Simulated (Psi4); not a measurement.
# Property calculation, with input and output: CH$_{6}$Si

CH$_{6}$Si, computed with wB97X-D/aug-pcseg-2, RKS (Psi4 1.11).

The geometry comes from this level: PBE0-D4/def2-TZVP.

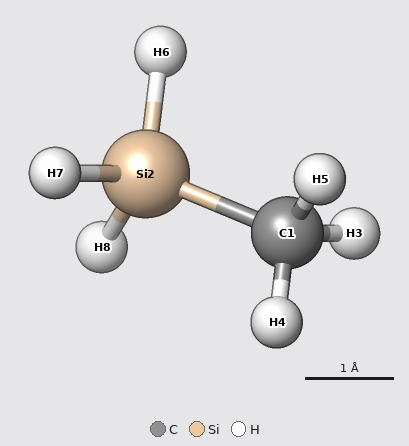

Figure 1. The input geometry (ball-and-stick view, seen at a tilt; atoms are numbered from 1 in the order of the input).

The input (ch6si.py):
```python
import psi4

psi4.set_memory(1600000000)
psi4.set_num_threads(1)
psi4.set_output_file('ch6si.out', False)

m = psi4.geometry("""
0 1
C     -0.34298529     0.45304294    -1.77690947
Si     0.30692932    -0.40544074     1.59020453
H     -2.34414857     0.21261309    -2.22152424
H      0.74732999    -0.73967660    -3.06097838
H      0.16365028     2.42021004    -2.14268486
H     -1.18100324     1.22117882     3.33610360
H      3.03406868    -0.07560794     2.19183664
H     -0.38382227    -3.08631960     2.08395218
units au
symmetry c1
""")

psi4.set_options(dict(basis='aug-pcseg-2', puream=True, scf_type='df', dft_radial_points=99, dft_spherical_points=590))

E, wfn = psi4.energy("wb97x-d", return_wfn=True)
psi4.oeprop(wfn, "DIPOLE", "QUADRUPOLE", "MULLIKEN_CHARGES", "LOWDIN_CHARGES")
print(f'wb97x-d energy: {E:.10f} Eh')
for k, v in sorted(psi4.core.scalar_variables().items()):
    print(f'{k:45s} {v:18.10f}')
```

Launched with:
```bash
python ch6si.py
```

The program's output:
```
Psi4 1.11 release

   => Loading Basis Set <=

    Name: AUG-PCSEG-2
    Role: ORBITAL
    Keyword: BASIS

   => WB97X-D: Empirical Dispersion <=

    Chai and Head-Gordon Dispersion Correction

        s6 =       1.000000

         ---------------------------------------------------------
                                   SCF
                              RKS Reference
                        1 Threads,   1525 MiB Core
         ---------------------------------------------------------

  ==> Geometry <==

    Molecular point group: c1
    Full point group: C1

    Geometry (in Bohr), charge = 0, multiplicity = 1:

       Center              X                  Y                   Z               Mass
    ------------   -----------------  -----------------  -----------------  -----------------
         C           -0.440922991785     0.582420246284    -2.284347983297    12.000000000000
         SI           0.208991618215    -0.276063433716     1.082766016703    27.976926534650
         H           -2.442086271785     0.341990396284    -2.728962753297     1.007825032230
         H            0.649392288215    -0.610299293716    -3.568416893297     1.007825032230
         H            0.065712578215     2.549587346284    -2.650123373297     1.007825032230
         H           -1.278940941785     1.350556126284     2.828665086703     1.007825032230
         H            2.936130978215     0.053769366284     1.684398126703     1.007825032230
         H           -0.481759971785    -2.956942293716     1.576513666703     1.007825032230

  Running in c1 symmetry.

  Rotational constants: A =      1.87092  B =      0.36564  C =      0.36564 [cm^-1]
  Rotational constants: A =  56088.73719  B =  10961.66606  C =  10961.65970 [MHz]
  Nuclear repulsion =   62.848656056025746

  Charge       = 0
  Multiplicity = 1
  Electrons    = 26
  Nalpha       = 13
  Nbeta        = 13

  ==> Algorithm <==

  SCF Algorithm Type is DF.
  DIIS enabled.
  MOM disabled.
  Fractional occupation disabled.
  Guess Type is SAD.
  Energy threshold   = 1.00e-06
  Density threshold  = 1.00e-06
  Integral threshold = 1.00e-12

  ==> Primary Basis <==

  Basis Set: AUG-PCSEG-2
    Blend: AUG-PCSEG-2
    Number of shells: 84
    Number of basis functions: 234
    Number of Cartesian functions: 264
    Spherical Harmonics?: true
    Max angular momentum: 3

  ==> DFT Potential <==

   => LibXC <=

    Version 7.1.2

   => Composite Functional: WB97X-D <=

    wB97X-D Hyb-GGA Exchange-Correlation Functional

    Deriv               =              1
    GGA                 =           TRUE
    Meta                =          FALSE

    Exchange Hybrid     =           TRUE
    MP2 Hybrid          =          FALSE

   => Exchange-Correlation Functionals <=

    1.0000   wB97X-D range-separated functional

   => Exact (HF) Exchange <=

    0.7780            HF,LR [omega = 0.2000]
    0.2220               HF

   => LibXC Density Thresholds  <==

    XC_HYB_GGA_XC_WB97X_D:  1.00E-14

   => Molecular Quadrature <=

    Radial Scheme          =       TREUTLER
    Pruning Scheme         =           NONE
    Nuclear Scheme         =       TREUTLER

    Blocking Scheme        =         OCTREE
    BS radius alpha        =              1
    Pruning alpha          =              1
    Radial Points          =             99
    Spherical Points       =            590
    Total Points           =         448565
    Total Blocks           =           3266
    Max Points             =            256
    Max Functions          =            234
    Weights Tolerance      =       1.00E-15

   => Loading Basis Set <=

    Name: (AUG-PCSEG-2 AUX)
    Role: JKFIT
    Keyword: DF_BASIS_SCF

  ==> Integral Setup <==

  DFHelper Memory: AOs need 0.391 GiB; user supplied 0.391 GiB.
  SCF_SUBTYPE=INCORE selected. In-core MEM_DF algorithm will be used.
  Using in-core AOs.

  ==> MemDFJK: Density-Fitted J/K Matrices <==

    J tasked:                   Yes
    K tasked:                   Yes
    wK tasked:                  Yes
    Omega:                2.000E-01
    Memory [MiB]:               400
    Algorithm:                 Core
    Schwarz Cutoff:           1E-12
    Mask sparsity (%):       0.4639
    Fitting Condition:        1E-10

   => Auxiliary Basis Set <=

  Basis Set: (AUG-PCSEG-2 AUX)
    Blend: DEF2-UNIVERSAL-JKFIT
    Number of shells: 99
    Number of basis functions: 311
    Number of Cartesian functions: 364
    Spherical Harmonics?: true
    Max angular momentum: 4

  Cached 25.0% of DFT collocation blocks in 0.659 [GiB].

  Minimum eigenvalue in the overlap matrix is 1.8905531194E-05.
  Reciprocal condition number of the overlap matrix is 1.3268594984E-06.
    Using symmetric orthogonalization.

  ==> Pre-Iterations <==

  SCF Guess: Superposition of Atomic Densities via on-the-fly atomic UHF (no occupation information).

   -------------------------
    Irrep   Nso     Nmo
   -------------------------
     A        234     234
   -------------------------
    Total     234     234
   -------------------------

  ==> Iterations <==

                           Total Energy        Delta E     RMS |[F,P]|

   @DF-RKS iter SAD:  -330.60416695343065   -3.30604e+02   0.00000e+00
   @DF-RKS iter   1:  -331.05276085503533   -4.48594e-01   2.52716e-03 ADIIS/DIIS
   @DF-RKS iter   2:  -331.11826037552345   -6.54995e-02   1.93088e-03 ADIIS/DIIS
   @DF-RKS iter   3:  -331.22587764740729   -1.07617e-01   1.31778e-04 ADIIS/DIIS
   @DF-RKS iter   4:  -331.22654320958918   -6.65562e-04   3.60980e-05 DIIS
   @DF-RKS iter   5:  -331.22660240352548   -5.91939e-05   7.64753e-06 DIIS
   @DF-RKS iter   6:  -331.22660556302321   -3.15950e-06   1.60534e-06 DIIS
   @DF-RKS iter   7:  -331.22660573472177   -1.71699e-07   3.61289e-07 DIIS
  Energy and wave function converged.

  ==> Post-Iterations <==

   Electrons on quadrature grid:
      Ntotal   =   25.9999999471 ; deviation = -5.294e-08

    Orbital Energies [Eh]
    ---------------------

    Doubly Occupied:

       1A    -66.222682     2A    -10.270701     3A     -5.374398
       4A     -3.717606     5A     -3.717606     6A     -3.717051
       7A     -0.801311     8A     -0.611818     9A     -0.499432
      10A     -0.499431    11A     -0.414588    12A     -0.414588
      13A     -0.408818

    Virtual:

      14A      0.026433    15A      0.035493    16A      0.039087
      17A      0.039087    18A      0.056429    19A      0.059749
      20A      0.059749    21A      0.070411    22A      0.070412
      23A      0.092202    24A      0.094638    25A      0.094639
      26A      0.097291    27A      0.109525    28A      0.120194
      29A      0.120194    30A      0.139537    31A      0.149713
      32A      0.149713    33A      0.169404    34A      0.169404
      35A      0.181449    36A      0.184575    37A      0.184575
      38A      0.188276    39A      0.198541    40A      0.198541
      41A      0.206768    42A      0.224607    43A      0.225151
      44A      0.232832    45A      0.232832    46A      0.240864
      47A      0.245406    48A      0.245407    49A      0.257228
      50A      0.257229    51A      0.275347    52A      0.275348
      53A      0.280773    54A      0.283793    55A      0.296775
      56A      0.296775    57A      0.297681    58A      0.320142
      59A      0.320143    60A      0.320400    61A      0.365121
      62A      0.365122    63A      0.370521    64A      0.387729
      65A      0.390750    66A      0.394437    67A      0.394437
      68A      0.417312    69A      0.417312    70A      0.427677
      71A      0.443966    72A      0.443967    73A      0.452175
      74A      0.452175    75A      0.458216    76A      0.464114
      77A      0.472611    78A      0.472611    79A      0.481017
      80A      0.481019    81A      0.492206    82A      0.498692
      83A      0.510537    84A      0.510539    85A      0.526451
      86A      0.526452    87A      0.540828    88A      0.552866
      89A      0.552867    90A      0.553436    91A      0.553437
      92A      0.565212    93A      0.565213    94A      0.569786
      95A      0.572206    96A      0.577956    97A      0.601754
      98A      0.601755    99A      0.616907   100A      0.623567
     101A      0.623568   102A      0.641277   103A      0.645994
     104A      0.653419   105A      0.653422   106A      0.657422
     107A      0.677114   108A      0.677116   109A      0.704710
     110A      0.726251   111A      0.726253   112A      0.730480
     113A      0.743772   114A      0.750487   115A      0.756700
     116A      0.756700   117A      0.766904   118A      0.766904
     119A      0.851075   120A      0.887106   121A      0.919130
     122A      0.919131   123A      0.963986   124A      0.963986
     125A      0.997041   126A      1.084746   127A      1.084749
     128A      1.112935   129A      1.196951   130A      1.196953
     131A      1.264986   132A      1.319343   133A      1.319345
     134A      1.360395   135A      1.360397   136A      1.410771
     137A      1.425408   138A      1.495549   139A      1.495551
     140A      1.570352   141A      1.615123   142A      1.615125
     143A      1.638746   144A      1.638750   145A      1.691579
     146A      1.711859   147A      1.711861   148A      1.777750
     149A      1.808519   150A      1.808523   151A      1.891028
     152A      1.991581   153A      1.992819   154A      1.992820
     155A      2.051235   156A      2.074429   157A      2.074439
     158A      2.196627   159A      2.199631   160A      2.199637
     161A      2.262364   162A      2.262368   163A      2.308579
     164A      2.419271   165A      2.548933   166A      2.716188
     167A      2.716196   168A      2.932761   169A      3.328080
     170A      3.328083   171A      3.404600   172A      3.460444
     173A      3.540707   174A      3.540713   175A      3.610057
     176A      3.610101   177A      3.722013   178A      3.722015
     179A      3.749064   180A      3.907088   181A      3.943660
     182A      3.943661   183A      3.981185   184A      3.981189
     185A      4.036154   186A      4.036155   187A      4.052892
     188A      4.115113   189A      4.217664   190A      4.217665
     191A      4.296393   192A      4.296403   193A      4.315536
     194A      4.378463   195A      4.378465   196A      4.464055
     197A      4.464064   198A      4.477409   199A      4.517385
     200A      4.561403   201A      4.597983   202A      4.597985
     203A      4.652979   204A      4.655693   205A      4.655696
     206A      4.769650   207A      4.782282   208A      4.782284
     209A      4.809849   210A      4.818876   211A      4.818881
     212A      4.919557   213A      4.922451   214A      4.976902
     215A      4.976905   216A      5.078419   217A      5.078423
     218A      5.105301   219A      5.278572   220A      5.335330
     221A      5.335335   222A      5.414284   223A      5.414298
     224A      5.415648   225A      5.757064   226A      5.831269
     227A      5.831281   228A      5.874502   229A      5.996696
     230A      5.996718   231A      6.123825   232A      6.313636
     233A      6.313645   234A     15.747005

    Final Occupation by Irrep:
              A
    DOCC [    13 ]
    NA   [    13 ]
    NB   [    13 ]

  @DF-RKS Final Energy:  -331.22660573472177

   => Energetics <=

    Nuclear Repulsion Energy =             62.8486560560257459
    One-Electron Energy =                -580.9970950345505116
    Two-Electron Energy =                 207.1681133038102587
    DFT Exchange-Correlation Energy =     -20.2443046516810270
    Empirical Dispersion Energy =          -0.0019754083262857
    VV10 Nonlocal Energy =                  0.0000000000000000
    Total Energy =                       -331.2266057347217725

Computation Completed

Properties will be evaluated at   0.000000,   0.000000,   0.000000 [a0]

Properties computed using the SCF density matrix

 Multipole Moments:

 ------------------------------------------------------------------------------------
     Multipole            Electronic (a.u.)      Nuclear  (a.u.)        Total (a.u.)
 ------------------------------------------------------------------------------------

 L = 1.  Multiply by 2.5417464519 to convert [e a0] to [Debye]
 Dipole X            :          0.2131114           -0.2712066           -0.0580952
 Dipole Y            :         -0.2815518            0.3582951            0.0767433
 Dipole Z            :          1.1043236           -1.4052898           -0.3009662
 Magnitude           :                                                    0.3159830

 ------------------------------------------------------------------------------------

	total time  =         38 seconds =       0.63 minutes

Properties will be evaluated at   0.000000,   0.000000,   0.000000 [a0]
OEProp: No title given, name of density matrix used for the following properties is 'SCF density'

 Multipole Moments:

 ------------------------------------------------------------------------------------
     Multipole            Electronic (a.u.)      Nuclear  (a.u.)        Total (a.u.)
 ------------------------------------------------------------------------------------

 L = 1.  Multiply by 2.5417464519 to convert [e a0] to [Debye]
 Dipole X            :          0.2131114           -0.2712066           -0.0580952
 Dipole Y            :         -0.2815518            0.3582951            0.0767433
 Dipole Z            :          1.1043236           -1.4052898           -0.3009662
 Magnitude           :                                                    0.3159830

 L = 2.  Multiply by 1.3450342976 to convert [e a0^2] to [Debye ang]
 Quadrupole XX       :        -35.7190306           18.6564250          -17.0626055
 Quadrupole XY       :          3.5642931           -3.5573690            0.0069241
 Quadrupole XZ       :        -13.9798974           13.9527060           -0.0271914
 Quadrupole YY       :        -37.7289382           20.6624534          -17.0664848
 Quadrupole YZ       :         18.4663841          -18.4304903            0.0358938
 Quadrupole ZZ       :       -105.4489759           88.2507550          -17.1982209
 Traceless XX        :         23.9132843          -23.8667861            0.0464982
 Traceless YY        :         21.9033767          -21.8607578            0.0426189
 Traceless ZZ        :        -45.8166610           45.7275439           -0.0891171

 ------------------------------------------------------------------------------------
  Mulliken Charges: (a.u.)
   Center  Symbol    Alpha    Beta     Spin     Total
       1     C     3.17790  3.17790  0.00000 -0.35581
       2    SI     6.83985  6.83985  0.00000  0.32029
       3     H     0.40989  0.40989  0.00000  0.18022
       4     H     0.40989  0.40989  0.00000  0.18022
       5     H     0.40990  0.40990  0.00000  0.18021
       6     H     0.58419  0.58419  0.00000 -0.16839
       7     H     0.58419  0.58419  0.00000 -0.16838
       8     H     0.58419  0.58419  0.00000 -0.16837

   Total alpha = 13.00000, Total beta = 13.00000, Total charge = -0.00000

  Lowdin Charges: (a.u.)
   Center  Symbol    Alpha    Beta     Spin     Total
       1     C     3.01387  3.01387  0.00000 -0.02775
       2    SI     6.32263  6.32263  0.00000  1.35474
       3     H     0.59661  0.59661  0.00000 -0.19322
       4     H     0.59661  0.59661  0.00000 -0.19322
       5     H     0.59661  0.59661  0.00000 -0.19321
       6     H     0.62456  0.62456  0.00000 -0.24912
       7     H     0.62456  0.62456  0.00000 -0.24911
       8     H     0.62456  0.62456  0.00000 -0.24911

  Total alpha = 13.00000, Total beta = 13.00000, Total charge = -0.00000
```

Standard output:
```
wb97x-d energy: -331.2266057347 Eh
CURRENT ENERGY                                   -331.2266057347
CURRENT REFERENCE ENERGY                         -331.2266057347
DD SOLVATION ENERGY                                 0.0000000000
DFT FUNCTIONAL TOTAL ENERGY                      -331.2246303264
DFT TOTAL ENERGY                                 -331.2266057347
DFT VV10 ENERGY                                     0.0000000000
DFT XC ENERGY                                     -20.2443046517
DISPERSION CORRECTION ENERGY                       -0.0019754083
GRID ELECTRONS ALPHA                               12.9999999735
GRID ELECTRONS BETA                                12.9999999735
GRID ELECTRONS TOTAL                               25.9999999471
NUCLEAR REPULSION ENERGY                           62.8486560560
ONE-ELECTRON ENERGY                              -580.9970950346
PCM POLARIZATION ENERGY                             0.0000000000
PE ENERGY                                           0.0000000000
SCF ITERATION ENERGY                             -331.2266057347
SCF ITERATIONS                                      7.0000000000
SCF TOTAL ENERGY                                 -331.2266057347
TWO-ELECTRON ENERGY                               207.1681133038
WB97X-D DISPERSION CORRECTION ENERGY               -0.0019754083
XC GRID RADIAL POINTS                              99.0000000000
XC GRID SPHERICAL POINTS                          590.0000000000
XC GRID TOTAL POINTS                           448565.0000000000
```

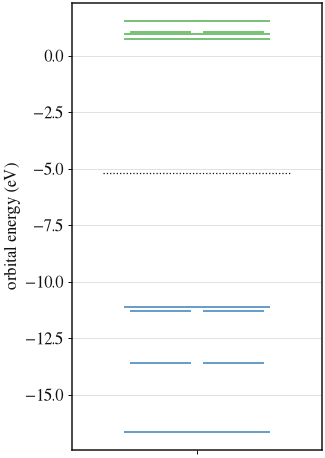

Figure 2. Orbital energies near the frontier; the dotted line parts filled from empty levels, and levels within 0.02 eV of each other stand side by side. Highest filled −11.12 eV, lowest empty 0.72 eV, 11.84 eV apart.

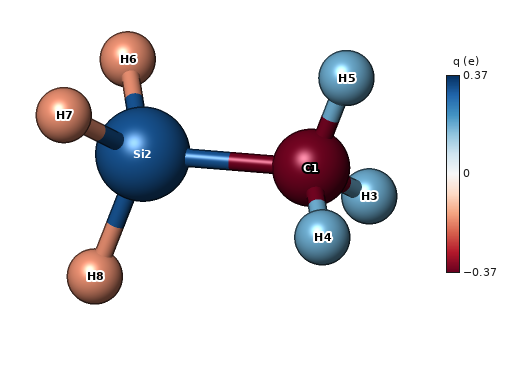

Figure 3. Mulliken charges, as the colour of each atom (ball-and-stick view, seen at a tilt; atoms are numbered from 1 in the order of the input; Mulliken charges depend strongly on the basis). By element: C −0.36, Si +0.32 and H −0.17 to +0.18 e.

Key numbers:

| quantity | value |
| --- | --- |
| outcome | converged |
| total energy | −331.226606 hartree |
| dispersion energy | −0.001975 hartree |
| basis functions | 234 |
| HOMO | −11.12 eV |
| LUMO | 0.72 eV |
| dipole moment | 0.80 D |
| hardware | 1 thread of AMD EPYC (Zen 3), 24 GiB of memory available, shared host |
| wall time | 39 s |
| peak memory | 1.3 GiB |
